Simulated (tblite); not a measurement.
## Energy and gradient calculation, with input and output: BSiH$_{3}$OF

System: BSiH$_{3}$OF, multiplicity 2, SMILES F[B]O[SiH3].
Method: GFN2-xTB, U-SCC (tblite 0.8.0).

The geometry comes from this level: GFN2-xTB.

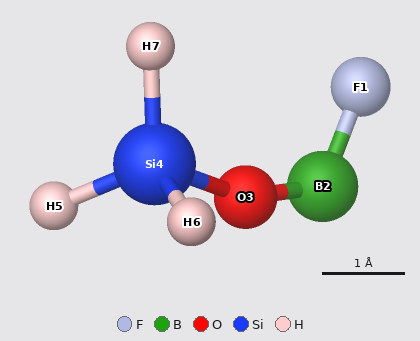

Fig. 1: The structure as given in the input (ball-and-stick view, seen at a tilt; atoms are numbered from 1 in the order of the input).

### The input (job.py)
```python
import json
import numpy as np
from tblite.interface import Calculator

symbols = ["F", "B", "O", "Si", "H", "H", "H"]
numbers = np.array([9, 5, 8, 14, 1, 1, 1])
positions = np.array([  # bohr
    [2.807717, -3.251406, 2.469589],
    [0.350771, -2.599734, 2.589794],
    [-0.536588, -0.869293, 1.075141],
    [-0.605525, 1.282482, -1.136784],
    [-2.462105, 0.280171, -2.915432],
    [-1.430579, 3.538021, 0.222270],
    [1.876290, 1.619779, -2.304597],
])

calculator = Calculator("GFN2-xTB", numbers, positions, charge=0, uhf=1)
calculator.set("accuracy", 0.1)
calculator.add("spin-polarization", 1.0)
wfn = calculator.singlepoint()

print(f"Energy: {wfn.get('energy'):.8f} Eh")
eps = np.atleast_2d(wfn.get("orbital-energies")) * 27.211386
occ = np.atleast_2d(wfn.get("orbital-occupations"))
filled = occ.sum(axis=0) if eps.shape[0] == 1 else occ[0]
homo = np.nonzero(filled > 0.5)[0].max()
print("  MO   occupation   energy/eV")
for i in range(max(0, homo - 4), min(eps.shape[1], homo + 5)):
    print(f"{i + 1:4d} {filled[i]:10.4f} {eps[0, i]:12.4f}")
mu = wfn.get("dipole") * 2.541746
print(f"|mu|: {np.linalg.norm(mu):.4f} D, components " + " ".join(f"{c:.4f}" for c in mu))
q = wfn.get("charges")
g = wfn.get("gradient")
print("atom     charge      dE/dx        dE/dy        dE/dz   (Eh/bohr)")
for i, s in enumerate(symbols):
    print(f"{s:<2}{i + 1:<3} {q[i]:9.4f} {g[i, 0]:12.7f} {g[i, 1]:12.7f} {g[i, 2]:12.7f}")
print(f"gradient norm {np.linalg.norm(g):.6f} Eh/bohr")
out = {k: np.asarray(wfn.get(k)).tolist() for k in ("energy", "gradient", "charges", "dipole", "orbital-energies", "orbital-occupations")}
out.update(symbols=symbols, positions=(positions * 0.529177210903).tolist())
json.dump(out, open("results.json", "w"))
```

Launched with:
```bash
python job.py
```

### What the program printed
```
------------------------------------------------------------
  cycle        total energy    energy error   density error
------------------------------------------------------------
      1     -13.16229093631  -1.3236531E+01   3.0231920E-01
      2     -13.35822363933  -1.9593270E-01   1.5885068E-01
      3     -13.36337800031  -5.1543610E-03   5.0281498E-02
      4     -13.36369087070  -3.1287039E-04   1.8812526E-02
      5     -13.36451180133  -8.2093063E-04   9.4395657E-03
      6     -13.36453684860  -2.5047269E-05   2.2118220E-03
      7     -13.36450813988   2.8708720E-05   2.1669915E-03
      8     -13.36455898474  -5.0844862E-05   6.3553142E-04
      9     -13.36456002637  -1.0416237E-06   2.5421988E-04
     10     -13.36456046706  -4.4069049E-07   3.7289421E-05
     11     -13.36456046409   2.9647413E-09   2.1948088E-05
     12     -13.36456046994  -5.8436740E-09   7.9521326E-06
     13     -13.36456047053  -5.9194605E-10   3.4518854E-06
     14     -13.36456047066  -1.3000445E-10   2.4434745E-07
------------------------------------------------------------

 total:                                   0.008 sec
Energy: -13.36456047 Eh
  MO   occupation   energy/eV
   8     1.0000     -13.4001
   9     1.0000     -13.1352
  10     1.0000     -11.7471
  11     1.0000     -11.7027
  12     1.0000      -8.6076
  13     0.0000      -5.9761
  14     0.0000      -5.1768
  15     0.0000      -4.7189
  16     0.0000      -4.6468
|mu|: 1.7046 D, components -1.1673 1.0319 -0.6915
atom     charge      dE/dx        dE/dy        dE/dz   (Eh/bohr)
F 1     -0.2903   -0.0012690   -0.0004473    0.0008747
B 2      0.4020    0.0010874    0.0024588   -0.0028842
O 3     -0.3860    0.0003640   -0.0029674    0.0029408
Si4      0.5076   -0.0002103    0.0010278   -0.0009760
H 5     -0.0788    0.0000295   -0.0000353    0.0000263
H 6     -0.0788    0.0000147   -0.0000460    0.0000482
H 7     -0.0757   -0.0000162    0.0000094   -0.0000299
gradient norm 0.006146 Eh/bohr
```

### Results in brief

| quantity | value |
| --- | --- |
| outcome | converged |
| total energy | −13.364560 hartree |
| basis functions | 24 |
| largest force | 0.216 eV/Å |
| dipole moment | 1.70 D |
| hardware | 1 thread of Intel Xeon @ 2.70GHz, 189 GiB of memory available, shared host |
| peak memory | 0.067 GiB |

Run time: the tblite run behind this (7 atoms in its input) needed 0.24 s on one thread of Intel Xeon at 2.7 GHz. The machine was shared, so the time is rough.
